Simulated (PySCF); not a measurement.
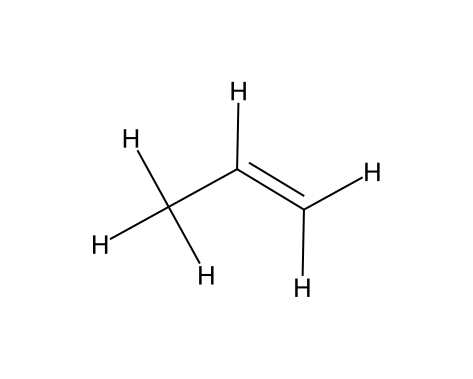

The picture comes from a calculation with PySCF.

> Write the SMILES.

C=CC

> Give the formula, hydrogens included.

C3H6.

> An optimisation with PBE0-D3(BJ)/def2-SVP gave a structure of which point group?

Cs.

Run time: the PBE0-D3(BJ)/def2-SVP geometry optimisation behind this (9 atoms in its input) took 7.1 s (wall time) on one thread (processor not recorded).
